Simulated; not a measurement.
## Mending a single-point calculation on TiO$_{2}$

System: TiO$_{2}$ (slab, 6 atoms in the cell).
Method of run A: DFT, PBE, dispersion d3bj, plane waves, PAW, PAW set soft_1, no spin polarisation.

Some settings of this run were made unusual or wrong on purpose. Text and figures count atoms from 1; the logs count them from 0 in places.

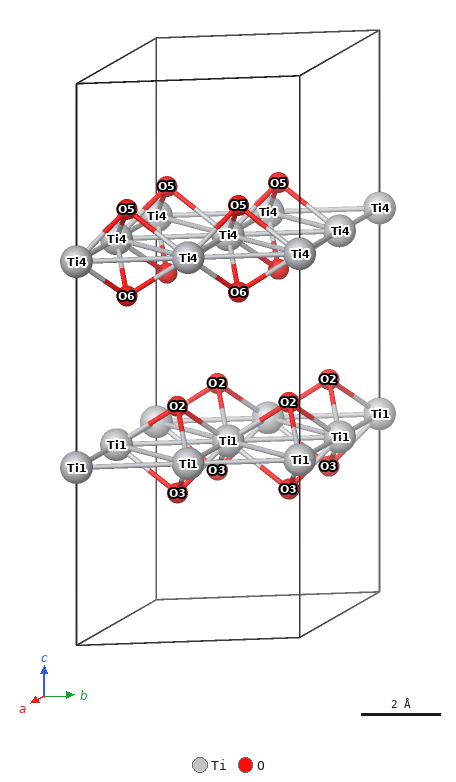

The structure as given in the input (ball-and-stick view of the 2 × 2 repeat of the cell, with the vacuum cut short, seen slightly off an axis; atoms are numbered from 1 in the order of the input).

**Input, run A**
```yaml
crystal:
  lattice:
    - [2.8697749854, 0.0, 0.0]
    - [-1.4348874927, 2.4852980405, 0.0]
    - [0.0, 0.0, 22.0087367936]
  atoms:
    - { symbol: Ti, position: [0.0, 0.0, 0.2556795627] }
    - { symbol: O, position: [0.3333333333, 0.6666666667, 0.3068948691] }
    - { symbol: O, position: [0.3333333333, 0.6666666667, 0.2044642563] }
    - { symbol: Ti, position: [1.0, 2.0, 0.4989633298] }
    - { symbol: O, position: [0.6666666667, 1.3333333333, 0.5501786362] }
    - { symbol: O, position: [0.6666666667, 1.3333333333, 0.4477480234] }
basis:
  ecutwfc: "50 eV"
kpoints:
  mp_grid: { grid: [9, 9, 1] }
hamiltonian:
  xc: pbe
  pseudopotentials: { kind: paw, paw: { folder: soft_1 } }
  dispersion: d3bj
scf:
  occupations: { method: gaussian, width: 0.05 }
  max_iter: 60
output:
  forces: true
  eigenvalues: true
efield:
  axis: 3
  dipole_correction: true
  ramp_width: 0.04
```

Launched with:
```bash
dft run input.yaml --threads 1 --pin off --max-ram 3072MiB --backend cpu --events-out ev --progress --plain --runs-dir out
```

Hardware: 1 thread of Arm Neoverse V2, 24 GiB of memory available, shared host.

**Output, shortened to warnings, some set-up lines, iterations and results (run A)**
```
Warning: basis.ecutwfc = 50 eV is below the records' recommended 420 eV, and the density's cutoff is lower with it unless basis.ecutrho_ratio is high enough to keep the records' density cutoff: compare with a run at a higher cutoff
WARN: efield: at this solve's end the planar-averaged density reaches 3.15e-3 e/Å³ inside the ramp window [0.8119, 0.9428] (bound 1e-5 e/Å³); the window's nearer edge stands 5.76 Å from this solve's nearest atom along the axis. Its work functions, free energy, forces, stress, dipole, levels and responses can be off, and this figure does not tell by how much. The cell may have no vacuum along …
Basis set: ecut = 50 eV, 139 PW (Γ), exchange–correlation on 16×16×108 points (8 copies of the dense FFT grid, shifted against one another)
Symmetry: 6 space group operations
k-points: 12 of 81 (time reversal used)
Initial density: superposition of atomic densities (neutral atoms: chi_scale 0, normalization atom)
[...]
SCF iter   1: F=—  HF=-6667.105991 eV  |F-HF|=—  |Δ(HF+E_count)|=         —  Δρ=7.06e-1  dr2=7.74e2  ethr=3.10e-3  p=-0.001 e·Å  D=-6.32e-4 V/Å  ΔV_dip=0.01 eV  …
SCF iter   2: F=—  HF=-6251.562185 eV  |F-HF|=—  |Δ(HF+E_count)|=    4.16e2  Δρ=8.13e-2  dr2=7.81e1  ethr=3.10e-3  p=-0.135 e·Å  D=-1.56e-1 V/Å  ΔV_dip=3.43 eV  …
SCF iter   3: F=—  HF=-6245.308637 eV  |F-HF|=—  |Δ(HF+E_count)|=    6.25e0  Δρ=2.74e-2  dr2=2.44e1  ethr=3.10e-3  p=-0.191 e·Å  D=-2.20e-1 V/Å  ΔV_dip=4.84 eV  …
SCF iter   4: F=—  HF=-6243.467791 eV  |F-HF|=—  |Δ(HF+E_count)|=    1.84e0  Δρ=1.51e-2  dr2=4.88e0  ethr=3.10e-3  p=-0.082 e·Å  D=-9.45e-2 V/Å  ΔV_dip=2.08 eV  …
SCF iter   5: F=—  HF=-6242.800560 eV  |F-HF|=—  |Δ(HF+E_count)|=   6.67e-1  Δρ=4.72e-3  dr2=4.99e-1  ethr=3.10e-3  p=0.015 e·Å  D=1.77e-2 V/Å  ΔV_dip=-0.39 eV  …
[... 7 lines ...]
SCF iter  13: F=—  HF=-6242.670234 eV  |F-HF|=—  |Δ(HF+E_count)|=   2.25e-6  Δρ=4.36e-5  dr2=3.81e-5  ethr=2.71e-8  p=-0.002 e·Å  D=-1.99e-3 V/Å  ΔV_dip=0.04 eV  …
SCF iter  14: F=—  HF=-6242.670233 eV  |F-HF|=—  |Δ(HF+E_count)|=   8.29e-7  Δρ=3.61e-5  dr2=7.51e-6  ethr=2.71e-8  p=-0.002 e·Å  D=-1.85e-3 V/Å  ΔV_dip=0.04 eV  …
SCF iter  15: F=—  HF=-6242.670232 eV  |F-HF|=—  |Δ(HF+E_count)|=   9.51e-7  Δρ=4.48e-6  dr2=2.06e-7  ethr=1.57e-8  p=-0.002 e·Å  D=-1.81e-3 V/Å  ΔV_dip=0.04 eV  …
SCF iter  16: F=-6242.670232 eV  HF=-6242.670232 eV  |F-HF|=9.40e-8  |Δ(HF+E_count)|=   1.08e-8  Δρ=2.70e-6  dr2=7.01e-8  ethr=2.08e-10  p=-0.002 e·Å  D=-1.80e-3 V/Å  …
SCF 1 converged in 16 iterations: F = -6242.670232 eV  dr2 = 7.01e-8
SCF converged after 16 iterations
Free energy (F): -6242.670232 eV
Harris-Foulkes:  -6242.670232 eV  (|F-HF|=9.40e-8)
Internal energy: -6242.666265 eV  (E = F + TS)
E sigma→0 (E₀):  -6242.668249 eV
Entropy (-TS):   -0.003966 eV (-0.661 meV/atom)
Fermi energy:    1.453653 eV
Dipole field:    D = -0.002062 V/Å  (p = -0.001789 e·Å, saw-weighted, corrected)
Work function:   Φ+ = 15.3117 eV (in doubt: plateau slope 7.0e-1 eV/Å)   Φ− = 15.4221 eV (in doubt: plateau slope 5.7e-1 eV/Å)
Levels:          The Fermi level and band energies are counted from a zero that moves with the ramp; work functions are not
Vacuum region:   at the solve's end the planar-averaged density reaches 3.15e-3 e/Å³ inside the ramp window [0.8119, 0.9428] (bound 1e-5 e/Å³)
--- Per-component energies (eV) ---
  E_band       = -1224.468738
  E_kinetic    = 1098.927988
  E_local      = -35075.349014  (includes V_loc(G=0)·N_el)
  E_nonlocal   = 32.569781
  E_hartree    = 16764.950693
  E_xc         = -551.828971
  E_vxc        = -706.243953  (∫ρ·V_xc dr)
  E_paw        = -2394.364963  (= ΣΔE_a)
  E_vpaw       = -104.690104  (= ΣTr[D̂ρ^β])
  E_aug_tail   = 0.429559  (compensation charges beyond the density's cutoff)
  E_efield     = 0.000002  (sawtooth field / dipole correction)
  E_vefield    = 0.000004  (∫n·V_field dr)
  E_ewald      = 13883.005199
  E_disp       = -1.006540  (pairwise vdW)
  E_smearing   = -0.003966  (= −TS)
  E_closure    = -0.000000  (closes the sum)
  Σ components = -6242.670232   (vs F -6242.670232, Δ=0.00e0)
--- Forces (eV/Å), atoms counted from 1 ---
  atom   1  Ti     0.00000000    -0.00000000     2.44741065
  atom   2  O      0.00000000    -0.00000000    17.29941035
  atom   3  O     -0.00000000    -0.00000000   -15.28768671
  atom   4  Ti    -0.00000000     0.00000000    -2.44636267
  atom   5  O      0.00000000     0.00000000    15.29156507
  atom   6  O     -0.00000000     0.00000000   -17.30187902
  max |Σ_I F_I| component: 2.46e-3 eV/Å
```

What should be changed in this input?

Answer. This input holds a deliberate fault: a cutoff far too low (`basis.ecutwfc`). The plane-wave basis is far from complete, so energies, forces and above all the stress are wrong. The program still converged, but the numbers can't be taken as results for the intended system. Notes on the run: the cutoff is below the recommended one; the density in the vacuum is higher than it should be, so vacuum levels may be off.

A run of the same system that converges differs from this input as follows (lines with − go, lines with + come):
```diff
-  ecutwfc: "50 eV"
+  ecutwfc: 420
-  max_iter: 60
```

**Output, shortened to warnings, some set-up lines, iterations and results (run B)**
```
Basis set: ecut = 420 eV, 3085 PW (Γ), exchange–correlation on 40×40×300 points (8 copies of the dense FFT grid, shifted against one another)
Symmetry: 6 space group operations
k-points: 12 of 81 (time reversal used)
Initial density: superposition of atomic densities (neutral atoms: chi_scale 0, normalization atom)
[...]
SCF iter   1: F=—  HF=-7283.120890 eV  |F-HF|=—  |Δ(HF+E_count)|=         —  Δρ=1.48e-1  dr2=3.84e1  ethr=3.10e-3  p=0.000 e·Å  D=1.74e-7 V/Å  ΔV_dip=-0.00 eV  …
SCF iter   2: F=—  HF=-7305.947277 eV  |F-HF|=—  |Δ(HF+E_count)|=    2.28e1  Δρ=4.52e-1  dr2=4.17e2  ethr=3.10e-3  p=-0.000 e·Å  D=-3.96e-4 V/Å  ΔV_dip=0.01 eV  …
SCF iter   3: F=—  HF=-7277.915550 eV  |F-HF|=—  |Δ(HF+E_count)|=    2.80e1  Δρ=9.07e-2  dr2=1.56e1  ethr=3.10e-3  p=0.002 e·Å  D=2.66e-3 V/Å  ΔV_dip=-0.06 eV  …
SCF iter   4: F=—  HF=-7275.118557 eV  |F-HF|=—  |Δ(HF+E_count)|=    2.80e0  Δρ=2.33e-2  dr2=1.14e0  ethr=3.10e-3  p=0.000 e·Å  D=2.95e-4 V/Å  ΔV_dip=-0.01 eV  …
SCF iter   5: F=—  HF=-7274.973969 eV  |F-HF|=—  |Δ(HF+E_count)|=   1.45e-1  Δρ=1.02e-2  dr2=2.73e-1  ethr=2.38e-3  p=0.012 e·Å  D=1.42e-2 V/Å  ΔV_dip=-0.31 eV  …
[... 6 lines ...]
SCF iter  12: F=—  HF=-7274.938887 eV  |F-HF|=—  |Δ(HF+E_count)|=   8.19e-6  Δρ=5.80e-5  dr2=1.24e-5  ethr=8.20e-8  p=0.001 e·Å  D=1.04e-3 V/Å  ΔV_dip=-0.02 eV  …
SCF iter  13: F=—  HF=-7274.938883 eV  |F-HF|=—  |Δ(HF+E_count)|=   3.32e-6  Δρ=3.42e-5  dr2=3.88e-6  ethr=2.58e-8  p=0.000 e·Å  D=4.39e-4 V/Å  ΔV_dip=-0.01 eV  …
SCF iter  14: F=—  HF=-7274.938883 eV  |F-HF|=—  |Δ(HF+E_count)|=   4.33e-7  Δρ=1.33e-5  dr2=3.12e-7  ethr=8.09e-9  p=0.000 e·Å  D=8.60e-5 V/Å  ΔV_dip=-0.00 eV  …
SCF iter  15: F=-7274.938883 eV  HF=-7274.938883 eV  |F-HF|=7.79e-8  |Δ(HF+E_count)|=   1.00e-7  Δρ=6.03e-6  dr2=9.40e-8  ethr=2.08e-10  p=-0.000 e·Å  D=-3.91e-6 V/Å  …
SCF 1 converged in 15 iterations: F = -7274.938883 eV  dr2 = 9.40e-8
SCF converged after 15 iterations
Free energy (F): -7274.938883 eV
Harris-Foulkes:  -7274.938883 eV  (|F-HF|=7.79e-8)
Internal energy: -7274.938883 eV  (E = F + TS)
E sigma→0 (E₀):  -7274.938883 eV
Fermi energy:    -0.972822 eV
Dipole field:    D = 0.000070 V/Å  (p = 0.000061 e·Å, saw-weighted, corrected)
Work function:   Φ+ = 7.8793 eV   Φ− = 7.8809 eV
Levels:          The Fermi level and band energies are counted from a zero that moves with the ramp; work functions are not
--- Per-component energies (eV) ---
  E_band       = -894.294742
  E_kinetic    = 1231.234372
  E_local      = -37647.216417  (includes V_loc(G=0)·N_el)
  E_nonlocal   = 325.010077
  E_hartree    = 18183.560991
  E_xc         = -519.870609
  E_vxc        = -657.821029  (∫ρ·V_xc dr)
  E_paw        = -2729.658848  (= ΣΔE_a)
  E_vpaw       = -512.654067  (= ΣTr[D̂ρ^β])
  E_aug_tail   = 0.002894  (compensation charges beyond the density's cutoff)
  E_efield     = 0.000000  (sawtooth field / dipole correction)
  E_vefield    = 0.000000  (∫n·V_field dr)
  E_ewald      = 13883.005199
  E_disp       = -1.006540  (pairwise vdW)
  E_smearing   = -0.000000  (= −TS)
  E_closure    = 0.000000  (closes the sum)
  Σ components = -7274.938883   (vs F -7274.938883, Δ=0.00e0)
--- Forces (eV/Å), atoms counted from 1 ---
  atom   1  Ti     0.00000000    -0.00000000     0.06470532
  atom   2  O      0.00000000    -0.00000000     0.01699708
  atom   3  O      0.00000000    -0.00000000     0.00342947
  atom   4  Ti     0.00000000     0.00000000    -0.06466501
  atom   5  O      0.00000000     0.00000000    -0.00347838
  atom   6  O     -0.00000000     0.00000000    -0.01703826
  max |Σ_I F_I| component: 4.98e-5 eV/Å
```

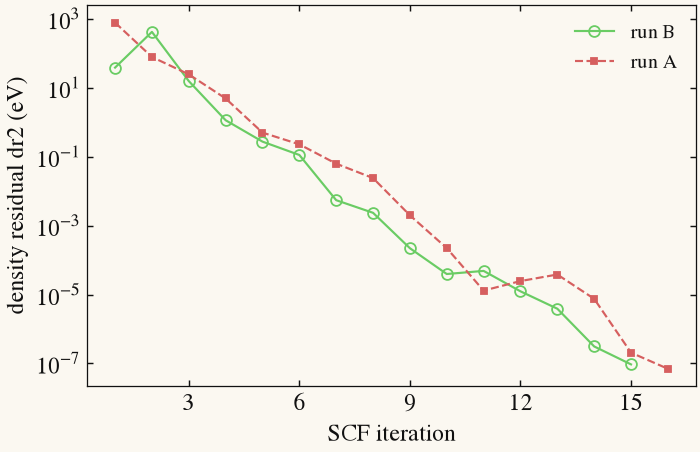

Convergence of the two runs: density residual dr2 against the SCF iteration. Run B takes 15 iterations in all, and run A takes 16.

**The two runs side by side**

```tsv
quantity	run A	run B
outcome	converged	converged
free energy per atom (eV)	−1040.4450	−1212.4898
energy per atom, smearing taken to zero (eV)	−1040.4447	−1212.4898
gap on the mesh (eV)	0.00	1.13
work function (eV)	–	7.88
largest force (eV/Å)	17.302	0.065
SCF iterations	16	15
irreducible k-points	12	12
plane waves at Γ	139	3085
wall time (shared host)	0.98 s	8.7 s
```

The free energy of run B is 172044.8 meV per atom lower, which comes mainly from the change of cutoff or grids; a solver setting shouldn't move a converged energy. A gap of 1.13 eV opens on the mesh, where run A has none. The largest force goes from 17.302 to 0.065 eV/Å. More plane waves can only lower the energy of a fixed Hamiltonian, so the higher cutoff gives the lower value. The SCF takes 15 iterations against 16. The plane waves at Γ go from 139 to 3085.
